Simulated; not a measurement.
**Run report: C₃H₅ (charge +1), molecular dynamics (part 1 of 4)**

- system: C₃H₅, charge +1
- method: UKS r2SCAN-D4/STO-3G

It belongs to a series of runs on one base structure; here: dynamics from the start. Figures and captions count atoms from 1; the log counts them from 0 in places.

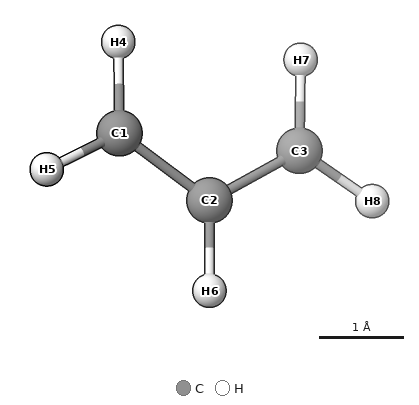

**Figure 1.** The input geometry (ball-and-stick view, seen at a tilt; atoms are numbered from 1 in the order of the input).

Input:
```yaml
crystal:
  periodic: [false, false, false]
  atoms:
    - { symbol: C, position_ang: [-0.438788, 0.941371, -0.650635] }
    - { symbol: C, position_ang: [0.302808, 0.285105, 0.351011] }
    - { symbol: C, position_ang: [0.248599, -1.120114, 0.430809] }
    - { symbol: H, position_ang: [-1.064039, 0.371537, -1.375443] }
    - { symbol: H, position_ang: [-0.420799, 2.051364, -0.74697] }
    - { symbol: H, position_ang: [0.917982, 0.86357, 1.062655] }
    - { symbol: H, position_ang: [-0.367665, -1.71716, -0.27965] }
    - { symbol: H, position_ang: [0.821912, -1.675664, 1.208222] }
total_charge: 1
magnetization:
  spin_polarized: true
basis:
  gaussian: { orbitals: STO-3G }
hamiltonian:
  xc: r2scan
  dispersion: d4
md:
  timestep: 0.25
  n_steps: 250
  ensemble: nvt_langevin
  temperature: 50.0
  initial_velocities: maxwell_boltzmann
  seed: 567712
  friction: 0.05
```

Command:
```bash
dft run input.yaml --threads 1 --pin off --max-ram 2048MiB --backend cpu --events-out ev --progress --plain --runs-dir out
```

Output:
```
Engine: dft, aarch64-unknown-linux-gnu
Functional definition: r2SCAN
  parameter k0 = 0.174
  parameter k1 = 0.065
  parameter a1 = 4.9479
  exchange = r2scan_x(k0 = k0, k1 = k1, a1 = a1)
  correlation = r2scan_c
297 factors; integrals over basis functions are off by at most 1.3e-5 eV
mean field evaluation 1: about -3142.6917 eV, gradient 8.7e0 eV
mean field evaluation 2: about -3142.2314 eV, gradient 1.2e1 eV
mean field evaluation 4: about -3143.1372 eV, gradient 8.3e-2 eV
mean field evaluation 8: about -3143.0294 eV, gradient 4.7e-4 eV
mean field evaluation 16: about -3141.7958 eV, gradient 6.9e0 eV
mean field -3143.02944660 eV, -115.5042017408 hartree, gradient 8.6e-6 eV, S^2 0.000000; 1 other end points of the search recorded, 0 dependent functions left out
the calculation of the forces begins
reference -3143.02945237 eV, -115.5042019528 hartree; 11, 11 occupied and 9, 9 virtual orbitals, 297 factors
md step     0: t =     0.00 fs  T =    43.8 K  F+E_penalty+E_count = -3143.04825339 eV  E_kin = 0.045241 eV  (34 SCF iters)
these checks for a lower state are left out or cut short: starts, cluster_reference, orbital_swaps, neighbouring_geometries, increment
297 factors; integrals over basis functions are off by at most 1.3e-5 eV
mean field -3143.02924582 eV, -115.5041943621 hartree, gradient 7.3e-6 eV, S^2 0.000000; 0 other end points of the search recorded, 0 dependent functions left out
the calculation of the forces begins
reference -3143.02925159 eV, -115.5041945743 hartree; 11, 11 occupied and 9, 9 virtual orbitals, 297 factors
md step     1: t =     0.25 fs  T =    40.7 K  F+E_penalty+E_count = -3143.04805184 eV  E_kin = 0.042093 eV  (26 SCF iters)
[... from here on the SCF iterations and repeated set-up lines of each step are left out, up to the last step ...]
md step     2: t =     0.50 fs  T =    43.0 K  F+E_penalty+E_count = -3143.04741171 eV  E_kin = 0.044508 eV  (26 SCF iters)
md step     3: t =     0.75 fs  T =    42.2 K  F+E_penalty+E_count = -3143.04631322 eV  E_kin = 0.043641 eV  (26 SCF iters)
md step     4: t =     1.00 fs  T =    42.1 K  F+E_penalty+E_count = -3143.04491619 eV  E_kin = 0.043487 eV  (26 SCF iters)
md step     5: t =     1.25 fs  T =    42.9 K  F+E_penalty+E_count = -3143.04334531 eV  E_kin = 0.044383 eV  (26 SCF iters)
md step     6: t =     1.50 fs  T =    41.4 K  F+E_penalty+E_count = -3143.04157085 eV  E_kin = 0.042776 eV  (26 SCF iters)
md step     7: t =     1.75 fs  T =    37.1 K  F+E_penalty+E_count = -3143.03990210 eV  E_kin = 0.038318 eV  (26 SCF iters)
md step     8: t =     2.00 fs  T =    35.4 K  F+E_penalty+E_count = -3143.03856457 eV  E_kin = 0.036589 eV  (26 SCF iters)
md step     9: t =     2.25 fs  T =    34.7 K  F+E_penalty+E_count = -3143.03739211 eV  E_kin = 0.035918 eV  (24 SCF iters)
md step    10: t =     2.50 fs  T =    32.1 K  F+E_penalty+E_count = -3143.03644312 eV  E_kin = 0.033210 eV  (26 SCF iters)
md step    11: t =     2.75 fs  T =    31.6 K  F+E_penalty+E_count = -3143.03579646 eV  E_kin = 0.032691 eV  (27 SCF iters)
md step    12: t =     3.00 fs  T =    33.7 K  F+E_penalty+E_count = -3143.03532782 eV  E_kin = 0.034847 eV  (27 SCF iters)
md step    13: t =     3.25 fs  T =    34.3 K  F+E_penalty+E_count = -3143.03505920 eV  E_kin = 0.035423 eV  (26 SCF iters)
md step    14: t =     3.50 fs  T =    39.0 K  F+E_penalty+E_count = -3143.03532141 eV  E_kin = 0.040341 eV  (26 SCF iters)
md step    15: t =     3.75 fs  T =    43.0 K  F+E_penalty+E_count = -3143.03584512 eV  E_kin = 0.044454 eV  (27 SCF iters)
md step    16: t =     4.00 fs  T =    42.9 K  F+E_penalty+E_count = -3143.03618529 eV  E_kin = 0.044411 eV  (27 SCF iters)
md step    17: t =     4.25 fs  T =    43.2 K  F+E_penalty+E_count = -3143.03631331 eV  E_kin = 0.044716 eV  (27 SCF iters)
md step    18: t =     4.50 fs  T =    48.0 K  F+E_penalty+E_count = -3143.03625527 eV  E_kin = 0.049618 eV  (27 SCF iters)
md step    19: t =     4.75 fs  T =    43.2 K  F+E_penalty+E_count = -3143.03599818 eV  E_kin = 0.044684 eV  (27 SCF iters)
md step    20: t =     5.00 fs  T =    41.2 K  F+E_penalty+E_count = -3143.03552498 eV  E_kin = 0.042613 eV  (27 SCF iters)
md step    21: t =     5.25 fs  T =    38.4 K  F+E_penalty+E_count = -3143.03487053 eV  E_kin = 0.039750 eV  (27 SCF iters)
md step    22: t =     5.50 fs  T =    39.1 K  F+E_penalty+E_count = -3143.03397372 eV  E_kin = 0.040427 eV  (27 SCF iters)
md step    23: t =     5.75 fs  T =    39.9 K  F+E_penalty+E_count = -3143.03270368 eV  E_kin = 0.041248 eV  (26 SCF iters)
md step    24: t =     6.00 fs  T =    40.2 K  F+E_penalty+E_count = -3143.03117307 eV  E_kin = 0.041534 eV  (26 SCF iters)
md step    25: t =     6.25 fs  T =    32.3 K  F+E_penalty+E_count = -3143.02948578 eV  E_kin = 0.033371 eV  (35 SCF iters)
md step    26: t =     6.50 fs  T =    34.6 K  F+E_penalty+E_count = -3143.02765813 eV  E_kin = 0.035732 eV  (27 SCF iters)
md step    27: t =     6.75 fs  T =    36.0 K  F+E_penalty+E_count = -3143.02551426 eV  E_kin = 0.037226 eV  (26 SCF iters)
md step    28: t =     7.00 fs  T =    36.1 K  F+E_penalty+E_count = -3143.02337507 eV  E_kin = 0.037374 eV  (27 SCF iters)
md step    29: t =     7.25 fs  T =    35.3 K  F+E_penalty+E_count = -3143.02133695 eV  E_kin = 0.036532 eV  (27 SCF iters)
md step    30: t =     7.50 fs  T =    32.2 K  F+E_penalty+E_count = -3143.01966457 eV  E_kin = 0.033284 eV  (27 SCF iters)
md step    31: t =     7.75 fs  T =    34.7 K  F+E_penalty+E_count = -3143.01849413 eV  E_kin = 0.035858 eV  (26 SCF iters)
md step    32: t =     8.00 fs  T =    36.0 K  F+E_penalty+E_count = -3143.01759172 eV  E_kin = 0.037189 eV  (27 SCF iters)
md step    33: t =     8.25 fs  T =    33.1 K  F+E_penalty+E_count = -3143.01665336 eV  E_kin = 0.034178 eV  (27 SCF iters)
md step    34: t =     8.50 fs  T =    32.0 K  F+E_penalty+E_count = -3143.01576407 eV  E_kin = 0.033102 eV  (28 SCF iters)
md step    35: t =     8.75 fs  T =    33.4 K  F+E_penalty+E_count = -3143.01539604 eV  E_kin = 0.034499 eV  (27 SCF iters)
md step    36: t =     9.00 fs  T =    33.0 K  F+E_penalty+E_count = -3143.01515404 eV  E_kin = 0.034166 eV  (26 SCF iters)
md step    37: t =     9.25 fs  T =    36.0 K  F+E_penalty+E_count = -3143.01490163 eV  E_kin = 0.037240 eV  (26 SCF iters)
md step    38: t =     9.50 fs  T =    37.1 K  F+E_penalty+E_count = -3143.01489192 eV  E_kin = 0.038397 eV  (26 SCF iters)
md step    39: t =     9.75 fs  T =    37.7 K  F+E_penalty+E_count = -3143.01503691 eV  E_kin = 0.039011 eV  (28 SCF iters)
md step    40: t =    10.00 fs  T =    34.8 K  F+E_penalty+E_count = -3143.01505430 eV  E_kin = 0.035935 eV  (27 SCF iters)
md step    41: t =    10.25 fs  T =    39.6 K  F+E_penalty+E_count = -3143.01479018 eV  E_kin = 0.040963 eV  (27 SCF iters)
md step    42: t =    10.50 fs  T =    38.6 K  F+E_penalty+E_count = -3143.01393889 eV  E_kin = 0.039890 eV  (27 SCF iters)
md step    43: t =    10.75 fs  T =    41.4 K  F+E_penalty+E_count = -3143.01249225 eV  E_kin = 0.042857 eV  (27 SCF iters)
md step    44: t =    11.00 fs  T =    37.3 K  F+E_penalty+E_count = -3143.01064446 eV  E_kin = 0.038556 eV  (27 SCF iters)
md step    45: t =    11.25 fs  T =    36.4 K  F+E_penalty+E_count = -3143.00868345 eV  E_kin = 0.037634 eV  (27 SCF iters)
md step    46: t =    11.50 fs  T =    32.5 K  F+E_penalty+E_count = -3143.00648730 eV  E_kin = 0.033633 eV  (26 SCF iters)
md step    47: t =    11.75 fs  T =    30.3 K  F+E_penalty+E_count = -3143.00422089 eV  E_kin = 0.031322 eV  (26 SCF iters)
md step    48: t =    12.00 fs  T =    27.1 K  F+E_penalty+E_count = -3143.00249852 eV  E_kin = 0.028025 eV  (26 SCF iters)
md step    49: t =    12.25 fs  T =    23.8 K  F+E_penalty+E_count = -3143.00163501 eV  E_kin = 0.024626 eV  (26 SCF iters)
md step    50: t =    12.50 fs  T =    23.4 K  F+E_penalty+E_count = -3143.00136766 eV  E_kin = 0.024241 eV  (24 SCF iters)
md step    51: t =    12.75 fs  T =    23.9 K  F+E_penalty+E_count = -3143.00169544 eV  E_kin = 0.024722 eV  (24 SCF iters)
md step    52: t =    13.00 fs  T =    25.9 K  F+E_penalty+E_count = -3143.00255087 eV  E_kin = 0.026789 eV  (36 SCF iters)
md step    53: t =    13.25 fs  T =    26.6 K  F+E_penalty+E_count = -3143.00361988 eV  E_kin = 0.027499 eV  (24 SCF iters)
md step    54: t =    13.50 fs  T =    24.9 K  F+E_penalty+E_count = -3143.00480036 eV  E_kin = 0.025788 eV  (24 SCF iters)
md step    55: t =    13.75 fs  T =    30.6 K  F+E_penalty+E_count = -3143.00627973 eV  E_kin = 0.031614 eV  (24 SCF iters)
md step    56: t =    14.00 fs  T =    35.7 K  F+E_penalty+E_count = -3143.00822955 eV  E_kin = 0.036958 eV  (25 SCF iters)
md step    57: t =    14.25 fs  T =    37.1 K  F+E_penalty+E_count = -3143.01033100 eV  E_kin = 0.038383 eV  (25 SCF iters)
md step    58: t =    14.50 fs  T =    40.5 K  F+E_penalty+E_count = -3143.01235395 eV  E_kin = 0.041896 eV  (25 SCF iters)
md step    59: t =    14.75 fs  T =    39.3 K  F+E_penalty+E_count = -3143.01402054 eV  E_kin = 0.040631 eV  (25 SCF iters)
md step    60: t =    15.00 fs  T =    35.8 K  F+E_penalty+E_count = -3143.01514141 eV  E_kin = 0.037009 eV  (25 SCF iters)
md step    61: t =    15.25 fs  T =    32.1 K  F+E_penalty+E_count = -3143.01580233 eV  E_kin = 0.033188 eV  (25 SCF iters)
md step    62: t =    15.50 fs  T =    33.1 K  F+E_penalty+E_count = -3143.01628257 eV  E_kin = 0.034177 eV  (25 SCF iters)
md step    63: t =    15.75 fs  T =    33.5 K  F+E_penalty+E_count = -3143.01672802 eV  E_kin = 0.034607 eV  (27 SCF iters)
md step    64: t =    16.00 fs  T =    33.8 K  F+E_penalty+E_count = -3143.01728841 eV  E_kin = 0.034933 eV  (27 SCF iters)
md step    65: t =    16.25 fs  T =    38.1 K  F+E_penalty+E_count = -3143.01817386 eV  E_kin = 0.039361 eV  (27 SCF iters)
md step    66: t =    16.50 fs  T =    41.5 K  F+E_penalty+E_count = -3143.01918892 eV  E_kin = 0.042926 eV  (27 SCF iters)
md step    67: t =    16.75 fs  T =    35.9 K  F+E_penalty+E_count = -3143.02023508 eV  E_kin = 0.037081 eV  (26 SCF iters)
md step    68: t =    17.00 fs  T =    37.9 K  F+E_penalty+E_count = -3143.02137754 eV  E_kin = 0.039209 eV  (27 SCF iters)
md step    69: t =    17.25 fs  T =    40.7 K  F+E_penalty+E_count = -3143.02263612 eV  E_kin = 0.042036 eV  (27 SCF iters)
md step    70: t =    17.50 fs  T =    40.3 K  F+E_penalty+E_count = -3143.02398557 eV  E_kin = 0.041665 eV  (27 SCF iters)
md step    71: t =    17.75 fs  T =    40.9 K  F+E_penalty+E_count = -3143.02517361 eV  E_kin = 0.042311 eV  (27 SCF iters)
md step    72: t =    18.00 fs  T =    48.8 K  F+E_penalty+E_count = -3143.02629085 eV  E_kin = 0.050420 eV  (26 SCF iters)
md step    73: t =    18.25 fs  T =    53.7 K  F+E_penalty+E_count = -3143.02727512 eV  E_kin = 0.055522 eV  (26 SCF iters)
md step    74: t =    18.50 fs  T =    53.0 K  F+E_penalty+E_count = -3143.02786833 eV  E_kin = 0.054820 eV  (27 SCF iters)
md step    75: t =    18.75 fs  T =    55.0 K  F+E_penalty+E_count = -3143.02797748 eV  E_kin = 0.056823 eV  (26 SCF iters)
md step    76: t =    19.00 fs  T =    52.2 K  F+E_penalty+E_count = -3143.02779671 eV  E_kin = 0.053953 eV  (27 SCF iters)
md step    77: t =    19.25 fs  T =    51.3 K  F+E_penalty+E_count = -3143.02743046 eV  E_kin = 0.053037 eV  (25 SCF iters)
md step    78: t =    19.50 fs  T =    51.8 K  F+E_penalty+E_count = -3143.02688218 eV  E_kin = 0.053518 eV  (25 SCF iters)
md step    79: t =    19.75 fs  T =    45.2 K  F+E_penalty+E_count = -3143.02617931 eV  E_kin = 0.046737 eV  (32 SCF iters)
md step    80: t =    20.00 fs  T =    39.9 K  F+E_penalty+E_count = -3143.02543433 eV  E_kin = 0.041219 eV  (36 SCF iters)
md step    81: t =    20.25 fs  T =    38.3 K  F+E_penalty+E_count = -3143.02495544 eV  E_kin = 0.039556 eV  (27 SCF iters)
md step    82: t =    20.50 fs  T =    37.9 K  F+E_penalty+E_count = -3143.02473149 eV  E_kin = 0.039207 eV  (27 SCF iters)
md step    83: t =    20.75 fs  T =    37.5 K  F+E_penalty+E_count = -3143.02487202 eV  E_kin = 0.038802 eV  (27 SCF iters)
md step    84: t =    21.00 fs  T =    37.2 K  F+E_penalty+E_count = -3143.02529538 eV  E_kin = 0.038452 eV  (27 SCF iters)
md step    85: t =    21.25 fs  T =    39.2 K  F+E_penalty+E_count = -3143.02550155 eV  E_kin = 0.040557 eV  (27 SCF iters)
md step    86: t =    21.50 fs  T =    41.6 K  F+E_penalty+E_count = -3143.02545760 eV  E_kin = 0.043032 eV  (27 SCF iters)
md step    87: t =    21.75 fs  T =    43.5 K  F+E_penalty+E_count = -3143.02551753 eV  E_kin = 0.044939 eV  (27 SCF iters)
md step    88: t =    22.00 fs  T =    41.1 K  F+E_penalty+E_count = -3143.02564778 eV  E_kin = 0.042464 eV  (26 SCF iters)
md step    89: t =    22.25 fs  T =    44.1 K  F+E_penalty+E_count = -3143.02550957 eV  E_kin = 0.045568 eV  (27 SCF iters)
md step    90: t =    22.50 fs  T =    48.0 K  F+E_penalty+E_count = -3143.02496525 eV  E_kin = 0.049633 eV  (26 SCF iters)
md step    91: t =    22.75 fs  T =    45.0 K  F+E_penalty+E_count = -3143.02399853 eV  E_kin = 0.046566 eV  (26 SCF iters)
md step    92: t =    23.00 fs  T =    40.7 K  F+E_penalty+E_count = -3143.02266045 eV  E_kin = 0.042046 eV  (24 SCF iters)
md step    93: t =    23.25 fs  T =    39.7 K  F+E_penalty+E_count = -3143.02131413 eV  E_kin = 0.041026 eV  (24 SCF iters)
md step    94: t =    23.50 fs  T =    40.4 K  F+E_penalty+E_count = -3143.01997148 eV  E_kin = 0.041773 eV  (26 SCF iters)
md step    95: t =    23.75 fs  T =    39.1 K  F+E_penalty+E_count = -3143.01865287 eV  E_kin = 0.040393 eV  (26 SCF iters)
md step    96: t =    24.00 fs  T =    39.5 K  F+E_penalty+E_count = -3143.01755714 eV  E_kin = 0.040828 eV  (24 SCF iters)
md step    97: t =    24.25 fs  T =    41.9 K  F+E_penalty+E_count = -3143.01664842 eV  E_kin = 0.043347 eV  (25 SCF iters)
md step    98: t =    24.50 fs  T =    42.8 K  F+E_penalty+E_count = -3143.01609814 eV  E_kin = 0.044272 eV  (33 SCF iters)
md step    99: t =    24.75 fs  T =    37.4 K  F+E_penalty+E_count = -3143.01594124 eV  E_kin = 0.038697 eV  (25 SCF iters)
md step   100: t =    25.00 fs  T =    41.4 K  F+E_penalty+E_count = -3143.01602757 eV  E_kin = 0.042811 eV  (33 SCF iters)
md step   101: t =    25.25 fs  T =    38.7 K  F+E_penalty+E_count = -3143.01601096 eV  E_kin = 0.039981 eV  (27 SCF iters)
md step   102: t =    25.50 fs  T =    33.2 K  F+E_penalty+E_count = -3143.01598889 eV  E_kin = 0.034281 eV  (27 SCF iters)
md step   103: t =    25.75 fs  T =    35.0 K  F+E_penalty+E_count = -3143.01656993 eV  E_kin = 0.036226 eV  (27 SCF iters)
md step   104: t =    26.00 fs  T =    35.6 K  F+E_penalty+E_count = -3143.01769476 eV  E_kin = 0.036811 eV  (27 SCF iters)
md step   105: t =    26.25 fs  T =    40.8 K  F+E_penalty+E_count = -3143.01892023 eV  E_kin = 0.042161 eV  (27 SCF iters)
md step   106: t =    26.50 fs  T =    42.3 K  F+E_penalty+E_count = -3143.01995622 eV  E_kin = 0.043709 eV  (27 SCF iters)
md step   107: t =    26.75 fs  T =    39.3 K  F+E_penalty+E_count = -3143.02082394 eV  E_kin = 0.040675 eV  (35 SCF iters)
md step   108: t =    27.00 fs  T =    36.8 K  F+E_penalty+E_count = -3143.02137184 eV  E_kin = 0.038084 eV  (27 SCF iters)
md step   109: t =    27.25 fs  T =    31.9 K  F+E_penalty+E_count = -3143.02169848 eV  E_kin = 0.032967 eV  (35 SCF iters)
md step   110: t =    27.50 fs  T =    28.1 K  F+E_penalty+E_count = -3143.02203832 eV  E_kin = 0.029054 eV  (27 SCF iters)
md step   111: t =    27.75 fs  T =    28.4 K  F+E_penalty+E_count = -3143.02228396 eV  E_kin = 0.029392 eV  (27 SCF iters)
md step   112: t =    28.00 fs  T =    27.8 K  F+E_penalty+E_count = -3143.02250493 eV  E_kin = 0.028703 eV  (26 SCF iters)
md step   113: t =    28.25 fs  T =    29.6 K  F+E_penalty+E_count = -3143.02268624 eV  E_kin = 0.030605 eV  (26 SCF iters)
md step   114: t =    28.50 fs  T =    31.9 K  F+E_penalty+E_count = -3143.02269110 eV  E_kin = 0.032947 eV  (26 SCF iters)
md step   115: t =    28.75 fs  T =    29.3 K  F+E_penalty+E_count = -3143.02243674 eV  E_kin = 0.030267 eV  (26 SCF iters)
md step   116: t =    29.00 fs  T =    28.2 K  F+E_penalty+E_count = -3143.02200644 eV  E_kin = 0.029123 eV  (27 SCF iters)
md step   117: t =    29.25 fs  T =    29.9 K  F+E_penalty+E_count = -3143.02163219 eV  E_kin = 0.030939 eV  (27 SCF iters)
md step   118: t =    29.50 fs  T =    29.5 K  F+E_penalty+E_count = -3143.02141135 eV  E_kin = 0.030531 eV  (27 SCF iters)
md step   119: t =    29.75 fs  T =    30.1 K  F+E_penalty+E_count = -3143.02145378 eV  E_kin = 0.031083 eV  (36 SCF iters)
md step   120: t =    30.00 fs  T =    32.8 K  F+E_penalty+E_count = -3143.02184428 eV  E_kin = 0.033880 eV  (27 SCF iters)
md step   121: t =    30.25 fs  T =    32.1 K  F+E_penalty+E_count = -3143.02239479 eV  E_kin = 0.033216 eV  (27 SCF iters)
md step   122: t =    30.50 fs  T =    34.4 K  F+E_penalty+E_count = -3143.02283550 eV  E_kin = 0.035597 eV  (26 SCF iters)
md step   123: t =    30.75 fs  T =    34.5 K  F+E_penalty+E_count = -3143.02300604 eV  E_kin = 0.035712 eV  (26 SCF iters)
md step   124: t =    31.00 fs  T =    41.0 K  F+E_penalty+E_count = -3143.02285493 eV  E_kin = 0.042406 eV  (26 SCF iters)
md step   125: t =    31.25 fs  T =    39.7 K  F+E_penalty+E_count = -3143.02247779 eV  E_kin = 0.041072 eV  (27 SCF iters)
md step   126: t =    31.50 fs  T =    45.2 K  F+E_penalty+E_count = -3143.02198778 eV  E_kin = 0.046760 eV  (36 SCF iters)
md step   127: t =    31.75 fs  T =    45.0 K  F+E_penalty+E_count = -3143.02136453 eV  E_kin = 0.046551 eV  (27 SCF iters)
md step   128: t =    32.00 fs  T =    40.5 K  F+E_penalty+E_count = -3143.02062550 eV  E_kin = 0.041851 eV  (27 SCF iters)
md step   129: t =    32.25 fs  T =    43.9 K  F+E_penalty+E_count = -3143.01963451 eV  E_kin = 0.045359 eV  (27 SCF iters)
md step   130: t =    32.50 fs  T =    39.3 K  F+E_penalty+E_count = -3143.01812281 eV  E_kin = 0.040657 eV  (35 SCF iters)
md step   131: t =    32.75 fs  T =    38.0 K  F+E_penalty+E_count = -3143.01611311 eV  E_kin = 0.039316 eV  (35 SCF iters)
md step   132: t =    33.00 fs  T =    35.9 K  F+E_penalty+E_count = -3143.01405678 eV  E_kin = 0.037076 eV  (35 SCF iters)
md step   133: t =    33.25 fs  T =    29.8 K  F+E_penalty+E_count = -3143.01221914 eV  E_kin = 0.030789 eV  (25 SCF iters)
```

The r2SCAN-D4/STO-3G dynamics run behind this (8 atoms in its input) took 8.4 min (wall time) on one thread of Arm Neoverse V1, with a peak memory of 0.13 GiB. The host was shared, and the program was a development build.
